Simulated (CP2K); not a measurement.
**CH5AlO2 (SMILES C[O][AlH][OH]) at AM1**

Aim: the vertical ionisation energy of CH5AlO2 at AM1, from 2 runs. 

The results are computed with CP2K 2026.2.

1 further run of the same task is left out (set aside as unsound or not needed).

## Step 1: The system as given

The species is CH5AlO2 (9 atoms), meant as a singlet with charge 0. As SMILES, `C[O][AlH][OH]`. The shape comes from GFN2-xTB, which is rough for such elements, and wasn't checked as a minimum. This is one conformer, not always the lowest.

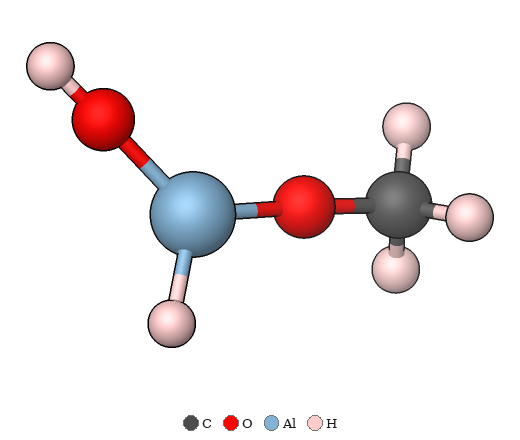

The structure, seen from a chosen angle (carbon dark grey, oxygen red, aluminium light blue, hydrogen pink).

## Step 2: Energy and gradient at AM1

Input file molecule.xyz:

```xyz
9

C     -1.530720     0.622010     0.626630
O     -0.359700     0.174260     0.010920
Al     0.996910    -0.341840    -0.772450
O      2.334040    -1.071060    -0.160340
H     -1.599380     1.710620     0.552930
H     -2.401620     0.179850     0.136080
H     -1.537740     0.338140     1.681840
H      0.990220    -0.110320    -2.248390
H      3.107980    -1.501670     0.172780
```

Input file calc.inp:

```
&GLOBAL
 PROJECT calc
 RUN_TYPE ENERGY_FORCE
 PRINT_LEVEL MEDIUM
&END GLOBAL

&FORCE_EVAL
 METHOD QS
 &DFT
  # Quickstep
  &QS
   METHOD AM1
   EPS_DEFAULT 1.0E-10
   &SE
    &COULOMB
     CUTOFF [angstrom] 50
     RC_RANGE [angstrom] 0
    &END COULOMB
    &EXCHANGE
     CUTOFF [angstrom] 50
     RC_RANGE [angstrom] 0
    &END EXCHANGE
   &END SE
  &END QS
  # isolated system
  &POISSON
   PERIODIC NONE
   POISSON_SOLVER ANALYTIC
  &END POISSON
  # self-consistent field
  &SCF
   SCF_GUESS ATOMIC
   EPS_SCF 1.0E-07
   MAX_SCF 100
   ADDED_MOS 2
   &DIAGONALIZATION
    ALGORITHM STANDARD
   &END DIAGONALIZATION
   &MIXING
    METHOD DIRECT_P_MIXING
    ALPHA 0.4
   &END MIXING
  &END SCF
  # extra output
  &PRINT
   &MOMENTS
    PERIODIC F
    REFERENCE COM
    MAX_MOMENT 1
   &END MOMENTS
   &MO ON
    ENERGIES T
    OCCUPATION_NUMBERS T
    NDIGITS 6
    &EACH
     QS_SCF 0
    &END EACH
    ADD_LAST NUMERIC
   &END MO
   &HIRSHFELD OFF
   &END HIRSHFELD
  &END PRINT
 &END DFT
 &SUBSYS
  &CELL
   ABC 13.5 11.2 11.9
   PERIODIC NONE
  &END CELL
  &TOPOLOGY
   COORD_FILE_NAME molecule.xyz
   COORD_FILE_FORMAT XYZ
   &CENTER_COORDINATES
   &END CENTER_COORDINATES
  &END TOPOLOGY
 &END SUBSYS
 # extra output
 &PRINT
  &FORCES ON
  &END FORCES
 &END PRINT
&END FORCE_EVAL
```

On the command line:

```console
$ OMP_NUM_THREADS=1 cp2k.psmp -i calc.inp -o calc.out
```

What it wrote:

```text
CP2K| version string:                                       CP2K version 2026.2
[...]
 GLOBAL| Method name                                                        CP2K
[...]
 GLOBAL| Run type                                                   ENERGY_FORCE
[...]
                             - Atoms:                                          9
[...]
                             - Spherical basis functions:                     21
[...]
 Number of electrons:                                                         24
[...]
     1 P_Mix/Diag. 0.40E+00    0.0     0.82552330       -26.8379361295 -2.68E+01
[...]
    18 DIIS/Diag.  0.32E-07    0.0     0.00000008       -32.6263963727 -3.62E-13
  *** SCF run converged in    18 steps ***
  Core-core repulsion energy [eV]:                           1332.57081151907846
  Core Hamiltonian energy [eV]:                             -1474.41417744013847
  Two-electron integral energy [eV]:                        -1491.93205926475230
  Electronic energy [eV]:                                   -2220.38020707251462
  Total energy [eV]:                                         -887.80939555343616
  Atomic reference energy [eV]:                               883.73751441911486
  Heat of formation [kcal/mol]:                               -93.89981710349069
[...]
 SE_DIPOLE| Moment [Debye]         -0.19422068       0.24436754      -0.85661729
 SE_DIPOLE| Derivative [a.u.]       0.00000000       0.00000000       0.00000000
 ENERGY| Total FORCE_EVAL ( QS ) energy [hartree]            -32.626396372690479
 FORCES| Atomic forces [hartree/bohr]
 FORCES|   Atom     x               y               z               |f|
 FORCES|      1  3.26506440E-02 -1.32858517E-02 -1.24946384E-02   3.73991229E-02
 FORCES|      2 -3.09787810E-02  1.18992838E-02  1.87948988E-02   3.81382491E-02
 FORCES|      3  1.21247373E-03  5.17980405E-03 -4.07582137E-02   4.11039225E-02
 FORCES|      4  2.04417881E-02 -1.07687958E-02  9.40653458E-03   2.49462734E-02
 FORCES|      5  3.00318698E-03  2.03908283E-02 -3.65238287E-03   2.09319113E-02
 FORCES|      6 -1.36075248E-02 -1.07269196E-02 -1.22129316E-02   2.11987555E-02
 FORCES|      7  3.29550509E-03 -7.10050546E-03  1.99048385E-02   2.13887851E-02
 FORCES|      8  2.76632852E-04 -3.29454702E-03  2.15960215E-02   2.18476248E-02
 FORCES|      9 -1.62939250E-02  7.70670342E-03 -5.84126882E-04   1.80340365E-02
 FORCES| Sum    -1.12410081E-15  9.02056208E-17 -1.52655666E-16
 FORCES| Total atomic force                                       1.13799976E-15
[...]
```

Wall time 0.42 s (1 thread of Arm Neoverse N1, shared host); peak memory 0.14 GiB.

## Step 3: The doublet cation at the same level

molecule.xyz is that of step 2.

Input file gas.inp:

```
&FORCE_EVAL
 METHOD QS
 &DFT
  CHARGE 1
  MULTIPLICITY 2
  UKS T
  &QS
   METHOD AM1
   EPS_DEFAULT 1.0E-10
   &SE
    &COULOMB
     CUTOFF [angstrom] 50
     RC_RANGE [angstrom] 0
    &END COULOMB
    &EXCHANGE
     CUTOFF [angstrom] 50
     RC_RANGE [angstrom] 0
    &END EXCHANGE
   &END SE
  &END QS
  ! no periodic images
  &POISSON
   PERIODIC NONE
   POISSON_SOLVER ANALYTIC
  &END POISSON
  &SCF
   SCF_GUESS ATOMIC
   EPS_SCF 1.0E-07
   MAX_SCF 100
   ADDED_MOS 4
   &DIAGONALIZATION
    ALGORITHM STANDARD
   &END DIAGONALIZATION
   &MIXING
    METHOD DIRECT_P_MIXING
    ALPHA 0.4
   &END MIXING
  &END SCF
  &PRINT
   &MOMENTS
    PERIODIC F
    REFERENCE COM
    MAX_MOMENT 1
   &END MOMENTS
   &MO ON
    ENERGIES T
    OCCUPATION_NUMBERS T
    NDIGITS 6
    &EACH
     QS_SCF 0
    &END EACH
    ADD_LAST NUMERIC
   &END MO
   &HIRSHFELD OFF
   &END HIRSHFELD
  &END PRINT
 &END DFT
 &SUBSYS
  &CELL
   ABC 13.5 11.2 11.9
   PERIODIC NONE
  &END CELL
  &TOPOLOGY
   COORD_FILE_NAME molecule.xyz
   COORD_FILE_FORMAT XYZ
   &CENTER_COORDINATES
   &END CENTER_COORDINATES
  &END TOPOLOGY
 &END SUBSYS
 ! extra output
 &PRINT
  &FORCES ON
  &END FORCES
 &END PRINT
&END FORCE_EVAL

&GLOBAL
 PROJECT gas
 RUN_TYPE ENERGY_FORCE
 PRINT_LEVEL MEDIUM
&END GLOBAL
```

On the command line:

```console
$ OMP_NUM_THREADS=1 cp2k.psmp gas.inp > gas.out
```

What it wrote:

```text
CP2K| version string:                                       CP2K version 2026.2
[...]
 GLOBAL| Method name                                                        CP2K
[...]
 GLOBAL| Run type                                                   ENERGY_FORCE
[...]
                             - Atoms:                                          9
[...]
                             - Spherical basis functions:                     21
[...]
 Number of electrons:                                                         12
[...]
     1 P_Mix/Diag. 0.40E+00    0.0     0.42333660       -26.3581805499 -2.64E+01
[...]
    52 DIIS/Diag.  0.78E-07    0.0     0.00000010       -32.2872142853 -9.24E-14
  *** SCF run converged in    52 steps ***
  Core-core repulsion energy [eV]:                           1332.57081151907846
  Core Hamiltonian energy [eV]:                             -1433.98208899698602
  Two-electron integral energy [eV]:                        -1554.33700819643695
  Electronic energy [eV]:                                   -2211.15059309520439
  Total energy [eV]:                                         -878.57978157612581
  Atomic reference energy [eV]:                               883.73751441911486
  Heat of formation [kcal/mol]:                               118.94015435351074
[...]
 SE_DIPOLE| Moment [Debye]          2.88462088      -0.96628542      -1.64151853
 SE_DIPOLE| Derivative [a.u.]       0.00000000       0.00000000       0.00000000
 ENERGY| Total FORCE_EVAL ( QS ) energy [hartree]            -32.287214285297857
 FORCES| Atomic forces [hartree/bohr]
 FORCES|   Atom     x               y               z               |f|
 FORCES|      1  3.33351241E-02 -2.12357992E-03 -4.27726183E-02   5.42700375E-02
 FORCES|      2 -8.49597803E-02  2.76336904E-02  6.77785991E-02   1.12141534E-01
 FORCES|      3  8.18530992E-02 -2.95765409E-02 -5.98288889E-02   1.05613435E-01
 FORCES|      4 -1.00931376E-02  5.22139790E-03 -6.69891591E-04   1.13834607E-02
 FORCES|      5  4.84412048E-03  2.49889008E-02 -2.77283079E-04   2.54555996E-02
 FORCES|      6 -1.74554987E-02 -1.72556107E-02 -1.12071258E-02   2.69824055E-02
 FORCES|      7  9.10336218E-03 -1.36271669E-02  2.69104231E-02   3.15078046E-02
 FORCES|      8 -7.96045561E-03  1.08279544E-03  1.78791879E-02   1.96011903E-02
 FORCES|      9 -8.66683367E-03  3.65611389E-03  2.18759751E-03   9.65747159E-03
 FORCES| Sum    -5.96744876E-16 -1.14491749E-16 -2.49800181E-16
 FORCES| Total atomic force                                       6.56972555E-16
[...]
```

Wall time 0.54 s (1 thread of Arm Neoverse N1, shared host); peak memory 0.14 GiB.

## Step 4: What came out

At AM1:

| quantity | value |
| --- | --- |
| singlet CH5AlO2: total energy | -32.62640 Eh |
| singlet CH5AlO2: dipole moment | 0.91 D |
| singlet CH5AlO2: HOMO energy | -9.99 eV |
| singlet CH5AlO2: LUMO energy | 0.50 eV |
| singlet CH5AlO2: HOMO–LUMO gap | 10.49 eV |
| singlet CH5AlO2: heat of formation at this unrelaxed shape | -93.9 kcal/mol |
| singlet CH5AlO2: largest force on an atom | 2.114 eV/Å |
| doublet cation: total energy | -32.28721 Eh |
| doublet cation: HOMO energy (highest over α and β) | -15.89 eV |
| doublet cation: LUMO energy (lowest over α and β) | -8.39 eV |
| doublet cation: heat of formation at this unrelaxed shape | 118.9 kcal/mol |
| doublet cation: largest force on an atom | 5.767 eV/Å |
| vertical ionisation energy (to the doublet cation) | 9.230 eV |

What this shows: Removing an electron at fixed nuclei costs 9.23 eV (891 kJ/mol). The largest force (singlet CH5AlO2) is 2.11 eV/Å: the shape isn't a stationary point for this species at this level.
